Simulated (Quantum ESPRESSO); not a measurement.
# Slabs with a dipole: sawtooth correction against open boundaries, 12 covered surfaces

A covered slab has two vacuum levels. Do the two ways of removing the images' field give the same step, and what does each cost?

Set-up. Quantum ESPRESSO 7.5 (pw.x, pp.x): slabs at the tabulated lattice constant, outer layers relaxed under PBE by the unnamed code (PAW) or by pw.x, 16 to 19 Å of vacuum, cold smearing of 0.02 Ry, SCF threshold 1e-7 Ry, k-spacings of 0.17 to 0.35 Å⁻¹ (2π included); slabs of magnetic metals were started with moments, and † marks those that keep one. The work function is the vacuum level of the electrostatic potential less the Fermi level. PBE, GBRV. One run uses tefield and dipfield with eamp = 0, which switches symmetry off; the other uses ESM with bc1, which keeps it. Some slabs were also run with no correction.

Results:

```
                            surface  dipole (e Å)  step, sawtooth (eV)  step, ESM (eV)  CPU time, sawtooth over ESM  vacuum slope uncorrected (eV/Å)
      Sr(100), 5 layers + Cl on top       −0.5217                +5.11           +5.13                          0.6                            0.372
       Ba(110), 5 layers + F on top       −0.4278                +4.35           +4.35                          0.6                            0.302
        K(110), 5 layers + H on top       −0.4523                +4.23           +4.24                          0.7                            0.313
       Ca(111), 5 layers + H on top       −0.3026                +4.06           +4.08                          1.8                            0.283
       Ca(111), 5 layers + S on hcp       −0.2999                +4.03           +4.01                          1.3                                -
      Cd(0001), 4 layers + N on hcp       −0.1671                +3.93           +3.93                          3.0                            0.258
    Ca(100), 5 layers + P on bridge       −0.2948                +3.43           +3.41                          0.7                                -
       Ba(100), 5 layers + H on top       −0.4654                +3.34           +3.35                          0.9                            0.245
Na(110), 5 layers + P on longbridge       −0.2291                +3.28           +3.30                          0.7                                -
      Ba(100), 5 layers + Au on top       −0.4131                +2.97           +2.99                          0.9                                -
   Li(110), 5 layers + Cl on hollow       −0.1372                +2.88           +2.89                          1.2                                -
       Pb(111), 5 layers + O on fcc       −0.1499                +2.56           +2.56                          1.7                            0.169
```

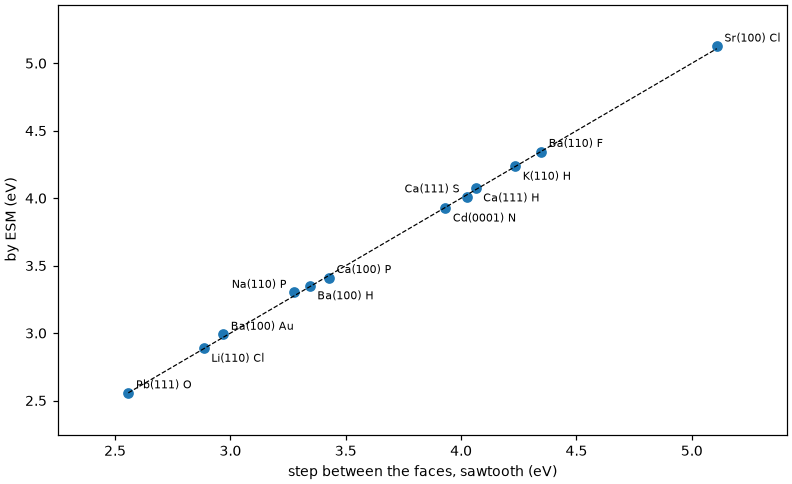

The step between covered and bare face by the two methods.

**Answer.** The steps agree within 0.011 eV on average and 0.02 eV at worst (Na(110), 5 layers + P on longbridge). By hand, the step is −180.95 p/A: for Sr(100), 5 layers + Cl on top, −180.95 × −0.5217 / 18.483 = +5.11 eV. The sawtooth run takes 0.9 times ESM's CPU time in the median (range 0.6 to 3.0). It solves more k-points, but its median iteration count is 28 against ESM's 41. Without a correction the step is spread over the vacuum as a slope, 1.8 to 2.5 times the step divided by the cell's height, since the metal itself carries none of it.

**Limits.** Full 1×1 overlayers on one site are model structures. The bare face is held at bulk places. CPU times come from shared hosts of several kinds and are rough.

Measured cost of this study's runs, whether or not they are used above (PBE), on shared hosts:

| program | run | formula | atoms | k-mesh | cutoff | hardware | runs | wall time |
| --- | --- | --- | --- | --- | --- | --- | --- | --- |
| Quantum ESPRESSO's pw.x | SCF | Sr5Cl | 6 | 6×6×1 | 40 Ry | 4 MPI ranks of Intel Xeon 6975P-C (Granite Rapids) | 2 | 2.1 to 3.4 min each |
| Quantum ESPRESSO's pp.x | post-processing | Sr5Cl | 6 | – | – | 4 MPI ranks of Intel Xeon 6975P-C (Granite Rapids) | 1 | 1.9 s |
| Quantum ESPRESSO's pp.x | post-processing (altered settings) | Sr5Cl | 6 | – | – | 4 MPI ranks of Intel Xeon 6975P-C (Granite Rapids) | 1 | 2 s |
| Quantum ESPRESSO's pw.x | SCF | various | 6 | 6×6×1 to 12×12×1 | 40 Ry | 4 MPI ranks of Arm Neoverse V2 | 10 | 78 s to 6.4 min each |
| Quantum ESPRESSO's pp.x | post-processing | various | 6 | – | – | 4 MPI ranks of Arm Neoverse V2 | 5 | 0.98 to 1.1 s each |
| Quantum ESPRESSO's pp.x | post-processing (altered settings) | Ba5F; K5H; Pb5O | 6 | – | – | 4 MPI ranks of Arm Neoverse V2 | 3 | 0.95 to 1.1 s each |
| Quantum ESPRESSO's pw.x | SCF | Ca5H | 6 | 6×6×1 | 40 Ry | 2 MPI ranks of Arm Neoverse V1 | 2 | 2.2 to 3.9 min each |
| Quantum ESPRESSO's pp.x | post-processing | Ca5H | 6 | – | – | 2 MPI ranks of Arm Neoverse V1 | 1 | 1.2 s |
| Quantum ESPRESSO's pp.x | post-processing (altered settings) | Ca5H | 6 | – | – | 2 MPI ranks of Arm Neoverse V1 | 1 | 1.1 s |
| Quantum ESPRESSO's pw.x | SCF | Ca5S | 6 | 6×6×1 | 40 Ry | 4 MPI ranks of Intel Xeon Platinum 8375C at 2.90GHz (Ice Lake) | 2 | 3 to 3.9 min each |
| Quantum ESPRESSO's pp.x | post-processing | Ca5S | 6 | – | – | 4 MPI ranks of Intel Xeon Platinum 8375C at 2.90GHz (Ice Lake) | 1 | 2.3 s |
| Quantum ESPRESSO's pw.x | SCF | Cd4N; Ba5H | 5 to 6 | 6×6×1 to 12×12×1 | 40 Ry | 4 MPI ranks of Arm Neoverse V1 | 4 | 2 to 6.1 min each |
| Quantum ESPRESSO's pp.x | post-processing | Cd4N; Ba5H | 5 to 6 | – | – | 4 MPI ranks of Arm Neoverse V1 | 2 | 0.93 to 1.5 s each |
| Quantum ESPRESSO's pp.x | post-processing (altered settings) | Cd4N; Ba5H | 5 to 6 | – | – | 4 MPI ranks of Arm Neoverse V1 | 2 | 0.9 to 1.5 s each |
| Quantum ESPRESSO's pw.x | SCF | Ba5Au | 6 | 6×6×1 | 40 Ry | 4 MPI ranks of Intel Xeon Platinum 8259CL at 2.50GHz (Skylake/Cascade Lake) | 2 | 5.9 to 6.3 min each |
| Quantum ESPRESSO's pp.x | post-processing | Ba5Au | 6 | – | – | 4 MPI ranks of Intel Xeon Platinum 8259CL at 2.50GHz (Skylake/Cascade Lake) | 1 | 2.9 s |
| Quantum ESPRESSO's pw.x | SCF | Li5Cl | 6 | 8×8×1 | 40 Ry | 2 MPI ranks of Intel Xeon 6975P-C (Granite Rapids) | 2 | 2.6 to 3 min each |
| Quantum ESPRESSO's pp.x | post-processing | Li5Cl | 6 | – | – | 2 MPI ranks of Intel Xeon 6975P-C (Granite Rapids) | 1 | 1.7 s |

Each time is that of one step. Some steps read the files of earlier runs, which need not all be listed here.

[Logs are printed without paths, hosts, clocks, repeated set-up lines and the standing remarks that a program may print on its own settings, such as how far it seeks lower states.]
